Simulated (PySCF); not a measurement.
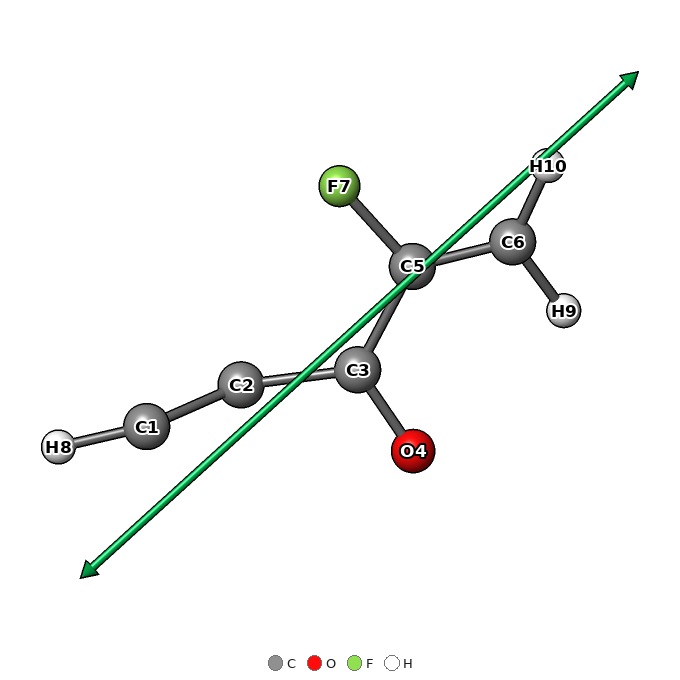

The double arrow shows the direction of the transition dipole to excited singlet state 4 (its length means nothing). Geometry: a distorted geometry made from a computed GFN2-xTB structure, not a minimum. Method: TDDFT CAM-B3LYP/def2-SVPD, vertical, gas phase, core orbitals frozen in the response (PySCF 2.14.0).

**How is the transition polarised?**

Close to the long direction C1···C6.

**Give its energy, strength and character.**

5.12 eV (242 nm), oscillator strength 0.10, mainly HOMO−2 → LUMO (weight 0.72); transition dipole 2.28 D.

Run time: the TDDFT CAM-B3LYP/def2-SVPD run behind this (10 atoms in its input) took 39 s (wall time) on one thread of Intel Xeon Platinum 8259CL, with a peak memory of 0.79 GiB. The host was shared, so the time is rough.
